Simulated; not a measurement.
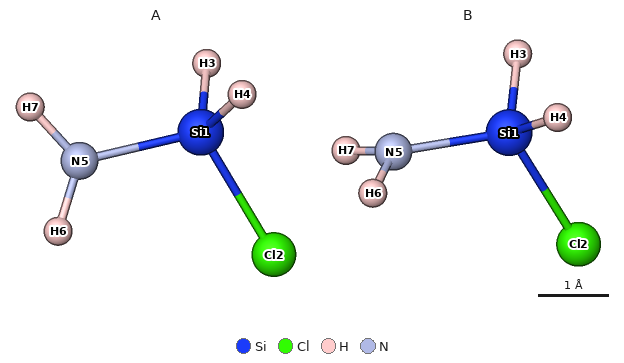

Two geometries of SiNH4Cl, drawn at one scale. One is the start of a relaxation, the other its converged end. The picture is a ball-and-stick view, seen from a free direction.

The calculation used an electronic-structure code, RKS PBE0-D4/def2-SVPD. Set-up: no spin polarisation; force threshold 0.02 eV/Å; at most 40 steps.

> Which of the two is the end point?

Structure B is the relaxed one. The run prepares the start of a later molecular dynamics calculation, from a guessed geometry. The largest move after the best rigid fit is that of H7, 1.05 Å. Largest moves by element: H 1.05 Å, Cl 0.34 Å, N 0.14 Å, Si 0.07 Å. Among the contacts that change: Si1–N5 1.819 → 1.715 Å, N5–H6 1.060 → 1.011 Å, Si1–Cl2 2.130 → 2.100 Å, Si1–H3 1.460 → 1.484 Å. Bond angles that change, for instance: H6–N5–H7 120.0° → 111.6°, Cl2–Si1–N5 109.5° → 114.8°, H3–Si1–H4 109.5° → 114.0°. The energy falls by 45.5 kJ/mol in 13 accepted moves (16 points after the start). Largest force component: 2.2 eV/Å at the start, 0.0047 eV/Å at the end. The line search rejected the trial steps at points 4, 12, 15 of the run, counted from 0. The forces were under the threshold at step 13 (counted from 0), but the run went on from there. Cost: 50 s on 2 threads of Intel(R) Xeon(R) Platinum 8259CL CPU @ 2.50GHz (Skylake/Cascade Lake), with other jobs on the host, peak memory 0.21 GiB.
